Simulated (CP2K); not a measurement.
# AM1 run of BSiH5F− (SMILES [BH3-][SiH2]F)

Aim: the vertical ionisation energy of BSiH5F− at AM1, from 2 runs. 

The calculation is run with CP2K 2026.2.

## Step 1: Starting point

BSiH5F− has 8 atoms, charge -1, and is taken as a singlet. SMILES: `[BH3-][SiH2]F`. Geometry: relaxed at GFN2-xTB.

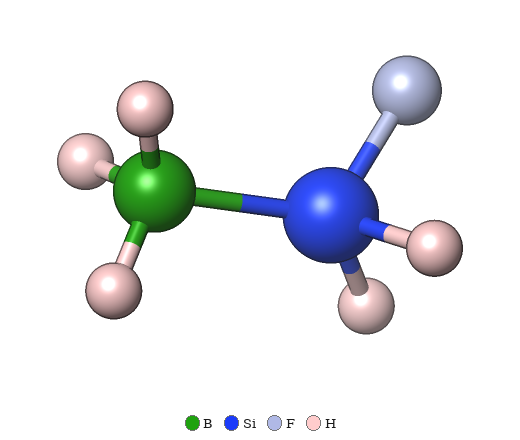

The structure, seen from a chosen angle (boron green, silicon blue, fluorine light blue, hydrogen pink).

## Step 2: Energy and gradient at AM1

File gas.inp:

```
&GLOBAL
    PROJECT gas
    RUN_TYPE ENERGY_FORCE
    PRINT_LEVEL MEDIUM
&END

&FORCE_EVAL
    METHOD QS
    &DFT
        CHARGE -1
        &QS
            METHOD AM1
            EPS_DEFAULT 1.0E-10
            &SE
                &COULOMB
                    CUTOFF [angstrom] 50
                    RC_RANGE [angstrom] 0
                &END
                &EXCHANGE
                    CUTOFF [angstrom] 50
                    RC_RANGE [angstrom] 0
                &END
            &END
        &END
        &POISSON
            PERIODIC NONE
            POISSON_SOLVER ANALYTIC
        &END
        ! self-consistent field
        &SCF
            SCF_GUESS ATOMIC
            EPS_SCF 1.0E-07
            MAX_SCF 150
            ADDED_MOS 2
            &DIAGONALIZATION
                ALGORITHM STANDARD
            &END
            &MIXING
                METHOD DIRECT_P_MIXING
                ALPHA 0.4
            &END
        &END
        ! extra output
        &PRINT
            &MOMENTS
                PERIODIC F
                REFERENCE COM
                MAX_MOMENT 1
            &END
            &MO ON
                ENERGIES T
                OCCUPATION_NUMBERS T
                NDIGITS 6
                &EACH
                    QS_SCF 0
                &END
                ADD_LAST NUMERIC
            &END
            &HIRSHFELD OFF
            &END
        &END
    &END
    &SUBSYS
        &CELL
            ABC 16 15.7 15.3
            PERIODIC NONE
        &END
        &COORD
            SCALED T
            B    0.44559781   0.55102803   0.46795556
            Si   0.52426594   0.46734713   0.51543987
            F    0.62552719   0.49434013   0.51996601
            H    0.37447281   0.52148344   0.47007516
            H    0.46151219   0.56874841   0.39180654
            H    0.44541406   0.61716497   0.51039216
            H    0.51947719   0.43706815   0.60819346
            H    0.53890031   0.38283503   0.47247974
        &END
    &END
    ! extra output
    &PRINT
        &FORCES ON
        &END
    &END
&END
```

The run is started by

```sh
OMP_NUM_THREADS=1 cp2k.psmp -i gas.inp > gas.out 2>&1
```

The program printed:

```text
CP2K| version string:                                       CP2K version 2026.2
[...]
 GLOBAL| Method name                                                        CP2K
[...]
 GLOBAL| Run type                                                   ENERGY_FORCE
[...]
                             - Atoms:                                          8
[...]
                             - Spherical basis functions:                     17
[...]
 Number of electrons:                                                         20
[...]
     1 P_Mix/Diag. 0.40E+00    0.0     0.78568527       -22.5679131722 -2.26E+01
[...]
    23 DIIS/Diag.  0.69E-07    0.0     0.00000008       -26.0615064970 -6.75E-14
  *** SCF run converged in    23 steps ***
  Core-core repulsion energy [eV]:                            801.82131588250024
  Core Hamiltonian energy [eV]:                             -1153.50238564276970
  Two-electron integral energy [eV]:                         -714.97717481693610
  Electronic energy [eV]:                                   -1510.99097305123769
  Total energy [eV]:                                         -709.16965716873756
  Atomic reference energy [eV]:                               704.69239812971011
  Heat of formation [kcal/mol]:                              -103.24805440561715
[...]
 SE_DIPOLE| Moment [Debye]         -3.21814789       2.42753282      -1.47668462
 SE_DIPOLE| Derivative [a.u.]       0.00000000       0.00000000       0.00000000
 ENERGY| Total FORCE_EVAL ( QS ) energy [hartree]            -26.061506496953520
 FORCES| Atomic forces [hartree/bohr]
 FORCES|   Atom     x               y               z               |f|
 FORCES|      1 -2.65846466E-03 -7.31649060E-03  2.55882073E-03   8.19426827E-03
 FORCES|      2  3.08917647E-02  1.41251061E-02 -1.19736084E-03   3.39890192E-02
 FORCES|      3 -2.40637895E-02  2.29468410E-03 -4.57969799E-03   2.46029505E-02
 FORCES|      4  1.25935421E-02  1.29728480E-03  1.26371364E-03   1.27230980E-02
 FORCES|      5  2.09607027E-03 -5.68040944E-03  1.07819845E-02   1.23657491E-02
 FORCES|      6  4.06170203E-03 -1.14777934E-02 -2.76236275E-03   1.24847032E-02
 FORCES|      7 -1.12061192E-02  2.60597967E-03 -4.73898455E-03   1.24429181E-02
 FORCES|      8 -1.17147058E-02  4.15163876E-03 -1.32611273E-03   1.24991604E-02
 FORCES| Sum     4.57966998E-16 -2.98372438E-16  9.71445147E-17
 FORCES| Total atomic force                                       5.55154879E-16
[...]
```

Wall time 0.95 s (1 thread of Intel Xeon 6975P-C (Granite Rapids), shared host); peak memory 0.18 GiB.

## Step 3: Doublet neutral BSiH5F

File gas.inp:

```
&GLOBAL
    PROJECT gas
    RUN_TYPE ENERGY_FORCE
    PRINT_LEVEL MEDIUM
&END GLOBAL
&FORCE_EVAL
    METHOD QUICKSTEP
    &DFT
        MULTIPLICITY 2
        LSD T
        &QS
            METHOD AM1
            EPS_DEFAULT 1.0E-10
            &SE
                &COULOMB
                    CUTOFF [angstrom] 50
                    RC_RANGE [angstrom] 0
                &END COULOMB
                &EXCHANGE
                    CUTOFF [angstrom] 50
                    RC_RANGE [angstrom] 0
                &END EXCHANGE
            &END SE
        &END QS
        &POISSON
            PERIODIC NONE
            POISSON_SOLVER ANALYTIC
        &END POISSON
        # SCF settings
        &SCF
            SCF_GUESS ATOMIC
            EPS_SCF 1.0E-07
            MAX_SCF 100
            &DIAGONALIZATION
                ALGORITHM STANDARD
            &END DIAGONALIZATION
            &MIXING
                METHOD DIRECT_P_MIXING
                ALPHA 0.4
            &END MIXING
        &END SCF
        &PRINT
            &MOMENTS
                PERIODIC F
                REFERENCE COM
                MAX_MOMENT 1
            &END MOMENTS
            &MO ON
                ENERGIES T
                OCCUPATION_NUMBERS T
                NDIGITS 6
                &EACH
                    QS_SCF 0
                &END EACH
                ADD_LAST NUMERIC
            &END MO
            &HIRSHFELD OFF
            &END HIRSHFELD
        &END PRINT
    &END DFT
    &SUBSYS
        # vacuum box
        &CELL
            ABC 16 15.7 15.3
            PERIODIC NONE
        &END CELL
        &COORD
            SCALED T
            B    0.44559781   0.55102803   0.46795556
            Si   0.52426594   0.46734713   0.51543987
            F    0.62552719   0.49434013   0.51996601
            H    0.37447281   0.52148344   0.47007516
            H    0.46151219   0.56874841   0.39180654
            H    0.44541406   0.61716497   0.51039216
            H    0.51947719   0.43706815   0.60819346
            H    0.53890031   0.38283503   0.47247974
        &END COORD
    &END SUBSYS
    &PRINT
        &FORCES ON
        &END FORCES
    &END PRINT
&END FORCE_EVAL
```

The run is started by

```sh
OMP_NUM_THREADS=1 cp2k.psmp gas.inp > gas.out
```

The program printed:

```text
CP2K| version string:                                       CP2K version 2026.2
[...]
 GLOBAL| Method name                                                        CP2K
[...]
 GLOBAL| Run type                                                   ENERGY_FORCE
[...]
                             - Atoms:                                          8
[...]
                             - Spherical basis functions:                     17
[...]
 Number of electrons:                                                         10
[...]
     1 P_Mix/Diag. 0.40E+00    0.0     0.40455128       -22.3428133720 -2.23E+01
[...]
    43 DIIS/Diag.  0.86E-07    0.0     0.00000010       -25.9183062562 -1.14E-13
  *** SCF run converged in    43 steps ***
  Core-core repulsion energy [eV]:                            801.82131588250024
  Core Hamiltonian energy [eV]:                             -1128.31177752667531
  Two-electron integral energy [eV]:                         -757.56503760889223
  Electronic energy [eV]:                                   -1507.09429633112131
  Total energy [eV]:                                         -705.27298044862118
  Atomic reference energy [eV]:                               704.69239812971011
  Heat of formation [kcal/mol]:                               -13.38854739637571
[...]
 SE_DIPOLE| Moment [Debye]          0.86178240       1.08190638      -0.31174922
 SE_DIPOLE| Derivative [a.u.]       0.00000000       0.00000000       0.00000000
 ENERGY| Total FORCE_EVAL ( QS ) energy [hartree]            -25.918306256177264
 FORCES| Atomic forces [hartree/bohr]
 FORCES|   Atom     x               y               z               |f|
 FORCES|      1 -5.11312877E-02  4.69861310E-02 -2.68291610E-02   7.44439988E-02
 FORCES|      2  7.84709862E-02 -1.93162249E-02  1.95057615E-02   8.31341503E-02
 FORCES|      3 -4.87760020E-02  3.30996829E-03 -8.69565461E-03   4.96554999E-02
 FORCES|      4  2.11711385E-02 -1.60636550E-02  9.78814943E-03   2.83207696E-02
 FORCES|      5  1.67189635E-02 -1.70707352E-02  1.27681269E-02   2.70916741E-02
 FORCES|      6  1.73809031E-02 -1.94517866E-02  7.23935447E-03   2.70716835E-02
 FORCES|      7 -1.66000812E-02  9.83348918E-03 -9.12286819E-03   2.13421398E-02
 FORCES|      8 -1.72346203E-02  1.17728133E-02 -4.65370849E-03   2.13842997E-02
 FORCES| Sum     7.07767178E-16 -1.11022302E-16  9.71445147E-17
 FORCES| Total atomic force                                       7.22978137E-16
[...]
```

Run time: 1.1 s. Hardware: 1 thread of Intel Xeon 6975P-C (Granite Rapids), shared host; peak memory 0.18 GiB.

## Step 4: What came out

At AM1:

| quantity | value |
| --- | --- |
| singlet BSiH5F−: total energy | -26.06151 Eh |
| singlet BSiH5F−: HOMO energy | -4.11 eV |
| singlet BSiH5F−: LUMO energy | 6.35 eV |
| singlet BSiH5F−: HOMO–LUMO gap | 10.46 eV |
| singlet BSiH5F−: heat of formation at this unrelaxed shape | -103.2 kcal/mol |
| singlet BSiH5F−: largest force on an atom | 1.748 eV/Å |
| doublet neutral BSiH5F: total energy | -25.91831 Eh |
| doublet neutral BSiH5F: dipole moment | 1.42 D |
| doublet neutral BSiH5F: HOMO energy (highest over α and β) | -11.03 eV |
| doublet neutral BSiH5F: heat of formation at this unrelaxed shape | -13.4 kcal/mol |
| doublet neutral BSiH5F: largest force on an atom | 4.275 eV/Å |
| vertical detachment energy (to the doublet neutral) | 3.897 eV |

**Reading.** Removing an electron at fixed nuclei costs 3.90 eV (376 kJ/mol). The largest force (singlet BSiH5F−) is 1.75 eV/Å: the shape isn't a stationary point for this species at this level.
